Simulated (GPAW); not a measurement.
## Property calculation of SiNH3ClF

The run: property calculation of SiNH3ClF. Method and program: PBE/dzp, scalar-relativistic datasets (GPAW 26.7.0).

The geometry comes from this level: PBE0-D4/def2-TZVP.

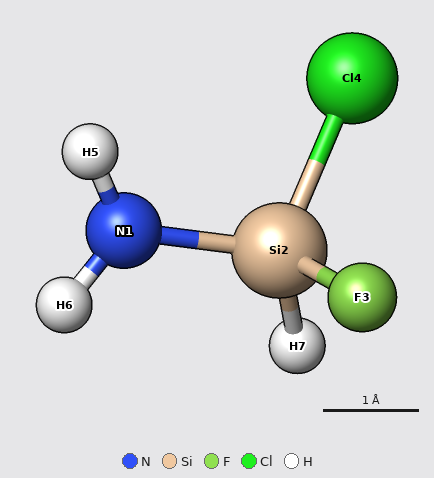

Figure 1. The structure as given in the input (ball-and-stick view, seen at a tilt; atoms are numbered from 1 in the order of the input). Bond lengths as drawn: Cl–Si 2.04 Å, F–Si 1.59 Å, H–N 1.01 Å, H–Si 1.47 Å and N–Si 1.69 Å.

Input (calc.py)
```python
import numpy as np
from ase.io import read
from ase.units import Debye
from gpaw import GPAW

atoms = read('molecule.sdf')
atoms.center(vacuum=4.5)

calc = GPAW(mode='lcao',
            basis='dzp',
            h=0.22,
            xc='PBE',
            maxiter=100,
            symmetry='off',
            txt='molecule.txt')
atoms.calc = calc

energy = atoms.get_potential_energy()
print(f'Energy                  {energy:.5f} eV')
forces = atoms.get_forces()
print('Forces (eV/Ang)')
for symbol, f in zip(atoms.symbols, forces):
    print(f'{symbol:2} {f[0]:9.4f} {f[1]:9.4f} {f[2]:9.4f}')
dipole = atoms.get_dipole_moment() / Debye
print(f'Dipole: {np.linalg.norm(dipole):.3f} D')
homo, lumo = calc.get_homo_lumo()
print(f'HOMO = {homo:.3f} eV')
print(f'LUMO = {lumo:.3f} eV')
print(f'Gap                     {lumo - homo:.3f} eV')
```

File molecule.sdf
```

     RDKit          3D

  7  6  0  0  0  0  0  0  0  0999 V2000
   -0.7172   -0.7347   -0.3099 N   0  0  0  0  0  0  0  0  0  0  0  0
    0.5015    0.3429    0.1304 Si  0  0  2  0  0  4  0  0  0  0  0  0
    0.7451    0.4603    1.7007 F   0  0  0  0  0  0  0  0  0  0  0  0
   -0.0543    2.2052   -0.4869 Cl  0  0  0  0  0  0  0  0  0  0  0  0
   -1.6910   -0.4829   -0.2857 H   0  0  0  0  0  0  0  0  0  0  0  0
   -0.5739   -1.7307   -0.2935 H   0  0  0  0  0  0  0  0  0  0  0  0
    1.7898   -0.0602   -0.4551 H   0  0  0  0  0  0  0  0  0  0  0  0
  2  1  1  0
  3  2  1  0
  4  2  1  0
  5  1  1  0
  6  1  1  0
  2  7  1  6
M  END
$$$$
```

Machine: 1 thread of AMD EPYC (Zen 3), 24 GiB of memory available, shared host.

Run as:
```bash
python calc.py
```

The program's output
```
Energy                  -31.24777 eV
Forces (eV/Ang)
N     0.4669    0.3058   -0.3263
Si    0.0227   -0.0765   -1.0084
F     0.4471    0.1436    1.7385
Cl   -0.1874    0.5195   -0.2458
H    -0.9354    0.3169    0.0566
H     0.1819   -1.0493    0.0479
H     0.3112   -0.1399   -0.1788
Dipole: 2.346 D
HOMO = -6.526 eV
LUMO = 0.656 eV
Gap                     7.182 eV
```

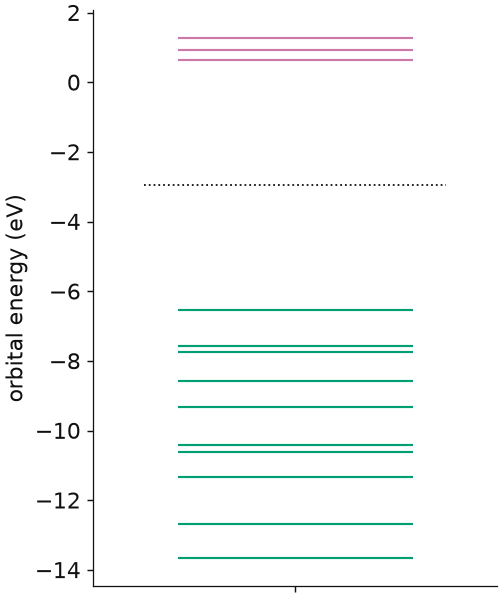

Figure 2. Orbital energies near the frontier; the dotted line parts filled from empty levels, and levels within 0.02 eV of each other stand side by side. Highest filled −6.53 eV, lowest empty 0.66 eV, 7.19 eV apart.

Summary

| quantity | value |
| --- | --- |
| outcome | converged |
| energy relative to the program's reference atoms | −31.2478 eV |
| basis functions | 67 |
| largest force | 1.801 eV/Å |
| HOMO | −6.53 eV |
| LUMO | 0.66 eV |
| dipole moment | 2.35 D |
| wall time | 12 s |
| peak memory | 0.47 GiB |

Notes

On so coarse a grid the energy depends on the position of the molecule, which gives spurious forces.
